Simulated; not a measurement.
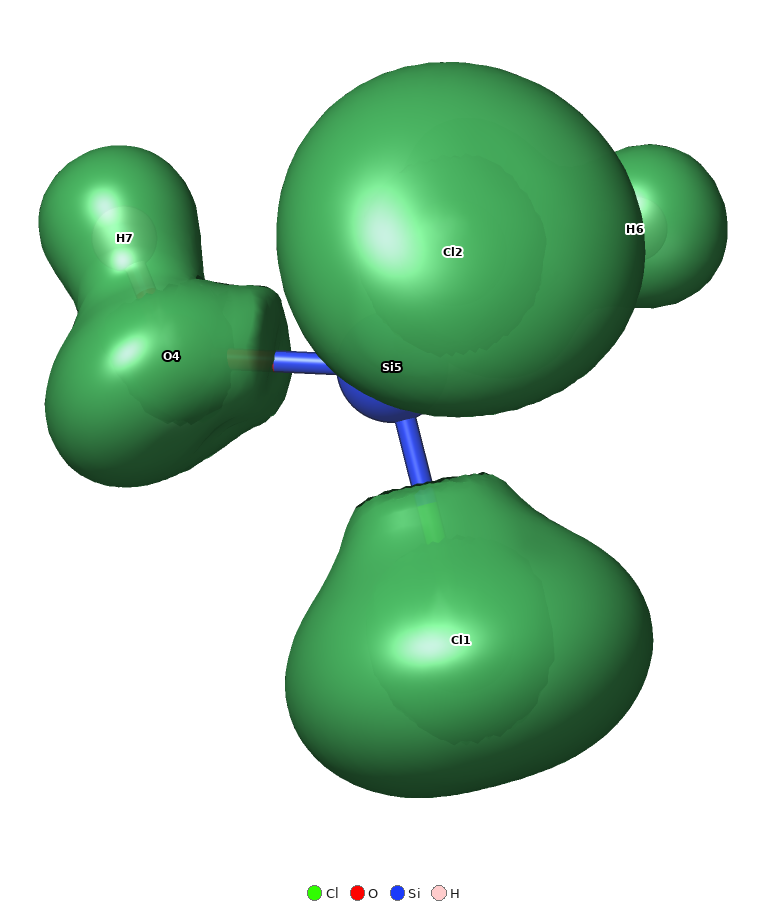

The picture shows: Cl$_{2}$H$_{2}$O$_{2}$Si. Isosurface of the electron localisation function at 0.75 (green), seen at a tilt. Core shells and regions of very low density are left out.

Geometry: PBE0-D4/def2-SVP.

Level of theory: isolated molecule in a Gaussian basis; Kohn-Sham density functional theory, functional PBE0.

```json
{"atom": "Cl", "x (Å)": "-1.1565", "y (Å)": "-0.9524", "z (Å)": "-1.7295"}
{"atom": "Cl", "x (Å)": "0.7801", "y (Å)": "1.6518", "z (Å)": "-1.1021"}
{"atom": "O", "x (Å)": "-0.8707", "y (Å)": "0.3218", "z (Å)": "1.0449"}
{"atom": "O", "x (Å)": "1.1500", "y (Å)": "-1.1377", "z (Å)": "0.1155"}
{"atom": "Si", "x (Å)": "-0.0101", "y (Å)": "-0.0656", "z (Å)": "-0.2956"}
{"atom": "H", "x (Å)": "-1.4732", "y (Å)": "1.0703", "z (Å)": "0.9982"}
{"atom": "H", "x (Å)": "1.6417", "y (Å)": "-0.9562", "z (Å)": "0.9229"}
```

**Describe the localisation domains.**

The ELF exceeds this value in two regions on Cl in which the atom's valence shell and bonds are merged and two joined regions spread over several atoms (H, O), in which their bonds and any lone pairs are merged.

Values along some short contacts:
Si–O (1.63 Å): the ELF peaks at about 0.85 between the atoms, as expected for a shared but strongly polarised pair. Si–Cl (2.04 Å): the ELF peaks at about 0.90 between the atoms: a shared but strongly polarised pair.

Cost: the run behind this (7 atoms in its input) took 7.5 s of wall time on 2 threads of Arm Neoverse V2. Command: `dft run input.yaml --threads 2 --pin off --max-ram 5220MiB --events-out events.jsonl --progress --plain --runs-dir runs`. The host was shared, so the time is rough. The program was a development build.
